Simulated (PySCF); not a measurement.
# C₄H₁₂Pb: NMR shieldings

Aim: compute the NMR shieldings of C₄H₁₂Pb (`[CH3][Pb]([CH3])([CH3])[CH3]`).

Programs: PySCF 2.14.0, with routines of our own; each step states its level. All values are computed. Atoms count from 0.

## (1) The system as given

17 atoms, charge 0, multiplicity 1; geometry from: GFN2-xTB.

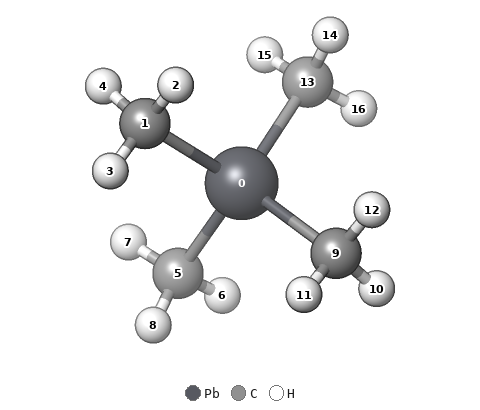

The starting geometry (lead dark grey, carbon grey, hydrogen white); sticks join atoms by distance alone.

## (2) NMR shieldings: PBE/pcJ-1 Pb:dyall-v2z, spin–orbit

What the job is given:

```
{"job": {"xc": "PBE", "basis": {"default": "pcJ-1", "Pb": "dyall-v2z"}, "rel": "so", "kind": "hnmr"}, "charge": 0, "multiplicity": 1}
Pb     0.002820     0.001320    -0.002930
C     -0.007450    -0.014060     2.296190
H     -1.025570     0.065370     2.650840
H      0.567870     0.822310     2.668810
H      0.426650    -0.936510     2.656510
C      2.172770     0.003950    -0.769990
H      2.174490    -0.114610    -1.844480
H      2.717210    -0.814000    -0.318980
H      2.651600     0.938240    -0.511830
C     -1.083860     1.883900    -0.750940
H     -0.965550     1.974090    -1.821620
H     -0.664500     2.755870    -0.268490
H     -2.135220     1.811860    -0.510250
C     -1.080670    -1.872380    -0.776840
H     -2.052630    -1.951570    -0.309090
H     -0.495430    -2.749630    -0.538110
H     -1.202540    -1.804180    -1.848800
```

With the program's defaults for keys left out, this is: PBE/pcJ-1 Pb:dyall-v2z GIAO NMR shielding, X2C with spin-orbit coupling, screened-nuclear two-electron part, Gaussian nuclei, gas phase.

Launch:

```console
OMP_NUM_THREADS=1 python heavy_run.py task.json out
```

The driver reads the jobs from task.json and runs them one after another.

Output:

```text
spin-free SCF
coarse grid: 59048 points
cycle   1  E = -21045.5611454685  dE = -1.167e+00  |g| = 2.588e+00  |ddm| = 3.238e+00
cycle   2  E = -21045.2631724893  dE =  2.980e-01  |g| = 1.418e+00  |ddm| = 1.906e+00
cycle   3  E = -21045.3305648697  dE = -6.739e-02  |g| = 1.457e+00  |ddm| = 2.336e+00
cycle   4  E = -21045.7305605923  dE = -4.000e-01  |g| = 1.412e-01  |ddm| = 1.097e+00
cycle   5  E = -21045.7344248541  dE = -3.864e-03  |g| = 6.518e-02  |ddm| = 1.436e-01
cycle   6  E = -21045.7346137241  dE = -1.889e-04  |g| = 9.683e-03  |ddm| = 1.939e-02
cycle   7  E = -21045.7346307313  dE = -1.701e-05  |g| = 1.659e-03  |ddm| = 1.504e-02
cycle   8  E = -21045.7346310671  dE = -3.358e-07  |g| = 9.970e-04  |ddm| = 2.742e-03
final grid: 124280 points
cycle   9  E = -21045.7274461210  dE = -4.813e-04  |g| = 1.264e-01  |ddm| = 3.661e-03
cycle  10  E = -21045.7274392565  dE =  6.865e-06  |g| = 5.436e-03  |ddm| = 8.627e-03
cycle  11  E = -21045.7274022909  dE =  3.697e-05  |g| = 1.257e-02  |ddm| = 2.010e-02
cycle  12  E = -21045.7274476537  dE = -4.536e-05  |g| = 1.029e-04  |ddm| = 1.405e-02
cycle  13  E = -21045.7274476565  dE = -2.874e-09  |g| = 3.552e-05  |ddm| = 1.602e-04
converged SCF energy = -21045.7274476565
two-component SCF
cycle   1  E = -21031.9732814529  dE = -2.103e+04  |FDS-SDF| = 6.340e+02
cycle   2  E = -21070.5335541548  dE = -3.856e+01  |FDS-SDF| = 1.121e+00
cycle   3  E = -21070.5335995145  dE = -4.536e-05  |FDS-SDF| = 2.333e-01
cycle   4  E = -21070.5329544360  dE =  6.451e-04  |FDS-SDF| = 2.106e-01
cycle   5  E = -21070.5344577589  dE = -1.503e-03  |FDS-SDF| = 2.660e-02
cycle   6  E = -21070.5345348482  dE = -7.709e-05  |FDS-SDF| = 7.377e-03
cycle   7  E = -21070.5345479932  dE = -1.315e-05  |FDS-SDF| = 1.165e-03
cycle   8  E = -21070.5345482510  dE = -2.578e-07  |FDS-SDF| = 1.346e-04
cycle   9  E = -21070.5345482560  dE = -5.013e-09  |FDS-SDF| = 3.806e-05
converged, E = -21070.5345482560

Field gradients (au) and densities at the nuclei (bohr^-3)
atom        Vxx        Vyy        Vzz        centre      nuclear mean
  0 Pb    -0.0045    -0.0270     0.0314    2745263.452    2499235.644
  1 C     -0.0466    -0.0467     0.0934        126.069        126.067
  2 H     -0.1600    -0.1660     0.3260          0.485          0.485
  3 H     -0.1597    -0.1658     0.3255          0.485          0.485
  4 H     -0.1597    -0.1659     0.3256          0.485          0.485
  5 C     -0.0477    -0.0478     0.0955        126.070        126.067
  6 H     -0.1600    -0.1660     0.3260          0.485          0.485
  7 H     -0.1599    -0.1660     0.3258          0.485          0.485
  8 H     -0.1599    -0.1660     0.3259          0.485          0.485
  9 C     -0.0469    -0.0472     0.0940        126.069        126.067
 10 H     -0.1600    -0.1662     0.3262          0.485          0.485
 11 H     -0.1598    -0.1659     0.3257          0.485          0.485
 12 H     -0.1600    -0.1661     0.3261          0.485          0.485
 13 C     -0.0465    -0.0471     0.0936        126.069        126.067
 14 H     -0.1595    -0.1656     0.3251          0.485          0.485
 15 H     -0.1598    -0.1659     0.3256          0.485          0.485
 16 H     -0.1600    -0.1661     0.3261          0.485          0.485
without picture change
  0 Pb                           0.0388                   7264401.342

Core orbital energies (eV)
atom   shell        mean    spread
  0 Pb 1s       -87731.301   0.000
  0 Pb 2s       -15686.447   0.000
  0 Pb 3s        -3765.262   0.000
  0 Pb 4s         -851.511   0.000
  0 Pb 5s         -142.359   0.000
  0 Pb 2p1/2    -15064.741   0.000
  0 Pb 2p3/2    -12887.787   0.000
  0 Pb 3p1/2     -3484.928   0.000
  0 Pb 3p3/2     -2998.328   0.000
  0 Pb 4p1/2      -730.121   0.000
  0 Pb 4p3/2      -610.863   0.000
  0 Pb 5p1/2      -100.956   0.000
  0 Pb 5p3/2       -78.665   0.000
  0 Pb 3d3/2     -2537.753   0.000
  0 Pb 3d5/2     -2434.215   0.001
  0 Pb 4d3/2      -413.155   0.000
  0 Pb 4d5/2      -390.725   0.001
  0 Pb 5d3/2       -21.817   0.001
  0 Pb 5d5/2       -19.244   0.107
  0 Pb 4f5/2      -134.231   0.002
  0 Pb 4f7/2      -129.279   0.002

Shielding tensors (ppm)
atom      isotropic    diamagn.    paramagn.     s11        s22        s33       span
  0 Pb    10290.31     8812.79     1477.52   10288.16   10290.31   10292.47       4.31
  1 C       178.54      250.55      -72.01     174.18     174.28     187.17      12.98
  2 H        30.73       30.99       -0.26      23.84      27.75      40.59      16.75
  3 H        30.71       30.96       -0.25      23.84      27.70      40.59      16.76
  4 H        30.71       30.97       -0.26      23.83      27.71      40.59      16.75
  5 C       178.49      250.51      -72.01     173.97     174.32     187.18      13.21
  6 H        30.71       30.96       -0.25      23.81      27.74      40.58      16.76
  7 H        30.71       30.96       -0.24      23.82      27.74      40.59      16.77
  8 H        30.70       30.95       -0.25      23.81      27.71      40.57      16.75
  9 C       178.59      250.59      -72.00     174.24     174.29     187.25      13.01
 10 H        30.71       30.96       -0.25      23.81      27.72      40.60      16.79
 11 H        30.72       30.98       -0.26      23.80      27.76      40.60      16.80
 12 H        30.72       30.98       -0.27      23.80      27.76      40.59      16.79
 13 C       178.57      250.57      -72.00     173.89     174.62     187.20      13.31
 14 H        30.71       30.97       -0.25      23.81      27.73      40.59      16.78
 15 H        30.71       30.97       -0.26      23.79      27.76      40.59      16.79
 16 H        30.71       30.97       -0.26      23.81      27.73      40.60      16.79
```

Wall time 2.3 min (1 thread of Intel Xeon 6975P-C, shared host); peak memory 2.2 GiB.

Key values:

```
                       quantity        value
energy from spin-orbit coupling  -24.8071 Eh
```

## (3) NMR shieldings: PBE/pcJ-1 Pb:dyall-v2z, spin–orbit

Settings changed since step 2:

```diff
@@ -1,2 +1,2 @@
-{"job": {"xc": "PBE", "basis": {"default": "pcJ-1", "Pb": "dyall-v2z"}, "rel": "so", "kind": "hnmr"}, "charge": 0, "multiplicity": 1}
+{"job": {"xc": "PBE", "basis": {"default": "pcJ-1", "Pb": "dyall-v2z"}, "rel": "so", "snso": false, "kind": "hnmr"}, "charge": 0, "multiplicity": 1}
 Pb     0.002820     0.001320    -0.002930
```

Method: PBE/pcJ-1 Pb:dyall-v2z GIAO NMR shielding, X2C with spin-orbit coupling, one-electron part alone, Gaussian nuclei, gas phase.

Output:

```text
spin-free SCF
coarse grid: 59048 points
cycle   1  E = -21045.5611454685  dE = -1.167e+00  |g| = 2.588e+00  |ddm| = 3.238e+00
cycle   2  E = -21045.2631724893  dE =  2.980e-01  |g| = 1.418e+00  |ddm| = 1.906e+00
cycle   3  E = -21045.3305648697  dE = -6.739e-02  |g| = 1.457e+00  |ddm| = 2.336e+00
cycle   4  E = -21045.7305605923  dE = -4.000e-01  |g| = 1.412e-01  |ddm| = 1.097e+00
cycle   5  E = -21045.7344248541  dE = -3.864e-03  |g| = 6.518e-02  |ddm| = 1.436e-01
cycle   6  E = -21045.7346137241  dE = -1.889e-04  |g| = 9.683e-03  |ddm| = 1.939e-02
cycle   7  E = -21045.7346307313  dE = -1.701e-05  |g| = 1.659e-03  |ddm| = 1.504e-02
cycle   8  E = -21045.7346310671  dE = -3.358e-07  |g| = 9.970e-04  |ddm| = 2.742e-03
final grid: 124280 points
cycle   9  E = -21045.7274461210  dE = -4.813e-04  |g| = 1.264e-01  |ddm| = 3.661e-03
cycle  10  E = -21045.7274392565  dE =  6.865e-06  |g| = 5.436e-03  |ddm| = 8.627e-03
cycle  11  E = -21045.7274022909  dE =  3.697e-05  |g| = 1.257e-02  |ddm| = 2.010e-02
cycle  12  E = -21045.7274476537  dE = -4.536e-05  |g| = 1.029e-04  |ddm| = 1.405e-02
cycle  13  E = -21045.7274476565  dE = -2.874e-09  |g| = 3.552e-05  |ddm| = 1.602e-04
converged SCF energy = -21045.7274476565
two-component SCF
cycle   1  E = -21031.2292411638  dE = -2.103e+04  |FDS-SDF| = 6.494e+02
cycle   2  E = -21071.9584616740  dE = -4.073e+01  |FDS-SDF| = 1.188e+00
cycle   3  E = -21071.9585239402  dE = -6.227e-05  |FDS-SDF| = 2.495e-01
cycle   4  E = -21071.9578173115  dE =  7.066e-04  |FDS-SDF| = 2.233e-01
cycle   5  E = -21071.9594882222  dE = -1.671e-03  |FDS-SDF| = 2.848e-02
cycle   6  E = -21071.9595762224  dE = -8.800e-05  |FDS-SDF| = 7.867e-03
cycle   7  E = -21071.9595911545  dE = -1.493e-05  |FDS-SDF| = 1.248e-03
cycle   8  E = -21071.9595914517  dE = -2.972e-07  |FDS-SDF| = 1.443e-04
cycle   9  E = -21071.9595914577  dE = -5.919e-09  |FDS-SDF| = 3.994e-05
converged, E = -21071.9595914577

Field gradients (au) and densities at the nuclei (bohr^-3)
atom        Vxx        Vyy        Vzz        centre      nuclear mean
  0 Pb    -0.0045    -0.0269     0.0314    2746380.835    2500292.676
  1 C     -0.0468    -0.0469     0.0938        126.069        126.067
  2 H     -0.1600    -0.1660     0.3260          0.485          0.485
  3 H     -0.1597    -0.1658     0.3255          0.485          0.485
  4 H     -0.1597    -0.1659     0.3256          0.485          0.485
  5 C     -0.0479    -0.0481     0.0959        126.070        126.067
  6 H     -0.1600    -0.1660     0.3260          0.485          0.485
  7 H     -0.1599    -0.1659     0.3258          0.485          0.485
  8 H     -0.1599    -0.1660     0.3259          0.485          0.485
  9 C     -0.0471    -0.0474     0.0945        126.069        126.067
 10 H     -0.1600    -0.1662     0.3262          0.485          0.485
 11 H     -0.1598    -0.1659     0.3257          0.485          0.485
 12 H     -0.1600    -0.1661     0.3261          0.485          0.485
 13 C     -0.0467    -0.0474     0.0940        126.069        126.067
 14 H     -0.1595    -0.1656     0.3251          0.485          0.485
 15 H     -0.1598    -0.1658     0.3256          0.485          0.485
 16 H     -0.1600    -0.1661     0.3261          0.485          0.485
without picture change
  0 Pb                           0.0388                   7264336.654

Core orbital energies (eV)
atom   shell        mean    spread
  0 Pb 1s       -87729.767   0.000
  0 Pb 2s       -15686.019   0.000
  0 Pb 3s        -3765.133   0.000
  0 Pb 4s         -851.479   0.000
  0 Pb 5s         -142.351   0.000
  0 Pb 2p1/2    -15108.235   0.000
  0 Pb 2p3/2    -12872.285   0.000
  0 Pb 3p1/2     -3494.506   0.000
  0 Pb 3p3/2     -2994.797   0.000
  0 Pb 4p1/2      -732.483   0.000
  0 Pb 4p3/2      -610.005   0.000
  0 Pb 5p1/2      -101.405   0.000
  0 Pb 5p3/2       -78.507   0.000
  0 Pb 3d3/2     -2546.583   0.000
  0 Pb 3d5/2     -2428.553   0.001
  0 Pb 4d3/2      -415.079   0.000
  0 Pb 4d5/2      -389.507   0.001
  0 Pb 5d3/2       -22.041   0.001
  0 Pb 5d5/2       -19.106   0.109
  0 Pb 4f5/2      -135.714   0.001
  0 Pb 4f7/2      -128.186   0.002

Shielding tensors (ppm)
atom      isotropic    diamagn.    paramagn.     s11        s22        s33       span
  0 Pb    10264.88     8815.79     1449.09   10262.67   10264.90   10267.06       4.38
  1 C       178.27      250.55      -72.28     174.13     174.22     186.46      12.33
  2 H        30.70       30.99       -0.28      23.79      27.73      40.59      16.80
  3 H        30.69       30.96       -0.27      23.79      27.68      40.59      16.80
  4 H        30.68       30.96       -0.28      23.78      27.69      40.58      16.80
  5 C       178.22      250.51      -72.29     173.92     174.27     186.47      12.55
  6 H        30.69       30.96       -0.27      23.76      27.73      40.57      16.81
  7 H        30.69       30.95       -0.26      23.77      27.72      40.58      16.81
  8 H        30.67       30.94       -0.27      23.76      27.69      40.56      16.80
  9 C       178.32      250.59      -72.27     174.18     174.24     186.54      12.35
 10 H        30.68       30.96       -0.28      23.76      27.70      40.59      16.84
 11 H        30.69       30.97       -0.28      23.74      27.74      40.59      16.85
 12 H        30.69       30.98       -0.29      23.74      27.74      40.58      16.84
 13 C       178.30      250.57      -72.27     173.84     174.56     186.49      12.66
 14 H        30.68       30.96       -0.28      23.76      27.71      40.59      16.83
 15 H        30.69       30.97       -0.28      23.74      27.74      40.58      16.84
 16 H        30.68       30.96       -0.28      23.75      27.71      40.59      16.84
```

Run time: 2.3 min. Hardware: 1 thread of Intel Xeon 6975P-C, shared host; peak memory 2.2 GiB.

In short:

```
                       quantity        value
energy from spin-orbit coupling  -26.2321 Eh
```

## (4) NMR shieldings: PBE/pcJ-1 Pb:dyall-v2z, spin-free

Settings changed since step 3:

```diff
@@ -1,2 +1,2 @@
-{"job": {"xc": "PBE", "basis": {"default": "pcJ-1", "Pb": "dyall-v2z"}, "rel": "so", "snso": false, "kind": "hnmr"}, "charge": 0, "multiplicity": 1}
+{"job": {"xc": "PBE", "basis": {"default": "pcJ-1", "Pb": "dyall-v2z"}, "rel": "sf", "kind": "hnmr"}, "charge": 0, "multiplicity": 1}
 Pb     0.002820     0.001320    -0.002930
```

With the program's defaults for keys left out, this is: PBE/pcJ-1 Pb:dyall-v2z GIAO NMR shielding, spin-free X2C, Gaussian nuclei, gas phase.

Output:

```text
spin-free SCF
coarse grid: 59048 points
cycle   1  E = -21045.5611454685  dE = -1.167e+00  |g| = 2.588e+00  |ddm| = 3.238e+00
cycle   2  E = -21045.2631724893  dE =  2.980e-01  |g| = 1.418e+00  |ddm| = 1.906e+00
cycle   3  E = -21045.3305648697  dE = -6.739e-02  |g| = 1.457e+00  |ddm| = 2.336e+00
cycle   4  E = -21045.7305605923  dE = -4.000e-01  |g| = 1.412e-01  |ddm| = 1.097e+00
cycle   5  E = -21045.7344248541  dE = -3.864e-03  |g| = 6.518e-02  |ddm| = 1.436e-01
cycle   6  E = -21045.7346137241  dE = -1.889e-04  |g| = 9.683e-03  |ddm| = 1.939e-02
cycle   7  E = -21045.7346307313  dE = -1.701e-05  |g| = 1.659e-03  |ddm| = 1.504e-02
cycle   8  E = -21045.7346310671  dE = -3.358e-07  |g| = 9.970e-04  |ddm| = 2.742e-03
final grid: 124280 points
cycle   9  E = -21045.7274461210  dE = -4.813e-04  |g| = 1.264e-01  |ddm| = 3.661e-03
cycle  10  E = -21045.7274392565  dE =  6.865e-06  |g| = 5.436e-03  |ddm| = 8.627e-03
cycle  11  E = -21045.7274022909  dE =  3.697e-05  |g| = 1.257e-02  |ddm| = 2.010e-02
cycle  12  E = -21045.7274476537  dE = -4.536e-05  |g| = 1.029e-04  |ddm| = 1.405e-02
cycle  13  E = -21045.7274476565  dE = -2.874e-09  |g| = 3.552e-05  |ddm| = 1.602e-04
converged SCF energy = -21045.7274476565
check of the scalar solution
cycle   1  E = -21045.7274476565  dE = -2.105e+04  |FDS-SDF| = 3.552e-05
cycle   2  E = -21045.7274476563  dE =  1.673e-10  |FDS-SDF| = 5.551e-05
converged, E = -21045.7274476563

Field gradients (au) and densities at the nuclei (bohr^-3)
atom        Vxx        Vyy        Vzz        centre      nuclear mean
  0 Pb    -0.0041    -0.0263     0.0303    2721443.743    2476788.627
  1 C     -0.0437    -0.0438     0.0876        126.067        126.065
  2 H     -0.1600    -0.1662     0.3261          0.485          0.485
  3 H     -0.1596    -0.1660     0.3256          0.485          0.485
  4 H     -0.1597    -0.1660     0.3257          0.485          0.485
  5 C     -0.0448    -0.0450     0.0898        126.068        126.066
  6 H     -0.1600    -0.1662     0.3262          0.485          0.485
  7 H     -0.1598    -0.1661     0.3259          0.485          0.485
  8 H     -0.1598    -0.1662     0.3260          0.485          0.485
  9 C     -0.0440    -0.0443     0.0882        126.068        126.065
 10 H     -0.1599    -0.1663     0.3263          0.485          0.485
 11 H     -0.1598    -0.1661     0.3258          0.485          0.485
 12 H     -0.1600    -0.1663     0.3262          0.485          0.485
 13 C     -0.0436    -0.0442     0.0878        126.067        126.065
 14 H     -0.1594    -0.1658     0.3252          0.484          0.484
 15 H     -0.1597    -0.1660     0.3257          0.485          0.485
 16 H     -0.1599    -0.1663     0.3262          0.485          0.485
without picture change
  0 Pb                           0.0382                   7265646.023

Core orbital energies (eV)
atom   shell        mean    spread
  0 Pb 1s       -87757.099   0.000
  0 Pb 2s       -15692.599   0.000
  0 Pb 3s        -3767.113   0.000
  0 Pb 4s         -852.088   0.000
  0 Pb 5s         -142.540   0.000
  0 Pb 2p       -13533.076   0.000
  0 Pb 3p        -3144.144   0.000
  0 Pb 4p         -646.542   0.000
  0 Pb 5p          -85.302   0.000
  0 Pb 3d        -2476.239   0.002
  0 Pb 4d         -399.889   0.002
  0 Pb 5d          -20.337   0.148
  0 Pb 4f         -131.654   0.003

Shielding tensors (ppm)
atom      isotropic    diamagn.    paramagn.     s11        s22        s33       span
  0 Pb     5262.75    10307.32    -5044.57    5260.80    5261.93    5265.54       4.74
  1 C       175.92      251.61      -75.69     165.33     165.50     196.91      31.58
  2 H        31.28       30.96        0.32      25.12      28.20      40.52      15.39
  3 H        31.26       30.93        0.34      25.11      28.16      40.52      15.41
  4 H        31.26       30.93        0.33      25.11      28.16      40.52      15.40
  5 C       175.82      251.57      -75.75     165.03     165.41     197.01      31.97
  6 H        31.26       30.93        0.33      25.10      28.18      40.50      15.40
  7 H        31.27       30.93        0.34      25.11      28.18      40.51      15.41
  8 H        31.25       30.91        0.34      25.10      28.16      40.50      15.39
  9 C       175.96      251.65      -75.69     165.35     165.54     196.99      31.64
 10 H        31.26       30.93        0.33      25.10      28.16      40.53      15.42
 11 H        31.27       30.94        0.33      25.09      28.19      40.52      15.43
 12 H        31.27       30.95        0.32      25.10      28.20      40.51      15.42
 13 C       175.95      251.63      -75.68     165.13     165.76     196.96      31.84
 14 H        31.27       30.93        0.33      25.11      28.17      40.52      15.41
 15 H        31.26       30.94        0.32      25.09      28.19      40.51      15.42
 16 H        31.26       30.94        0.33      25.10      28.17      40.52      15.43
```

It took 57 s on 1 thread of Intel Xeon 6975P-C, shared host; peak memory 1.9 GiB.

## (5) Shieldings side by side

```
                                                                 run      Pb0     C5     C9     C1    C13   H14    H8     time
                          step 2, PBE/pcJ-1 Pb:dyall-v2z, spin–orbit  10290.3  178.5  178.6  178.5  178.6  30.7  30.7  2.3 min
step 3, PBE/pcJ-1 Pb:dyall-v2z, spin–orbit (one-electron part alone)  10264.9  178.2  178.3  178.3  178.3  30.7  30.7  2.3 min
                           step 4, PBE/pcJ-1 Pb:dyall-v2z, spin-free   5262.8  175.8  176.0  175.9  175.9  31.3  31.3     57 s
```

## (6) Summary of results

```
                                                                                              quantity                                                     value
                          energy from spin-orbit coupling (step 2, PBE/pcJ-1 Pb:dyall-v2z, spin–orbit)                                               -24.8071 Eh
                                               shieldings (step 2, PBE/pcJ-1 Pb:dyall-v2z, spin–orbit)  Pb0 10290.3, C1 178.5, C5 178.5, C9 178.6, C13 178.6 ppm
energy from spin-orbit coupling (step 3, PBE/pcJ-1 Pb:dyall-v2z, spin–orbit (one-electron part alone))                                               -26.2321 Eh
                     shieldings (step 3, PBE/pcJ-1 Pb:dyall-v2z, spin–orbit (one-electron part alone))  Pb0 10264.9, C1 178.3, C5 178.2, C9 178.3, C13 178.3 ppm
                                                shieldings (step 4, PBE/pcJ-1 Pb:dyall-v2z, spin-free)   Pb0 5262.8, C1 175.9, C5 175.8, C9 176.0, C13 175.9 ppm
```

What this shows: Pb0 moves most between the runs, by 5028 ppm; the labels say what changes from run to run. The geometry comes from tight binding, which is rough for metal atoms, and these values hang on it.
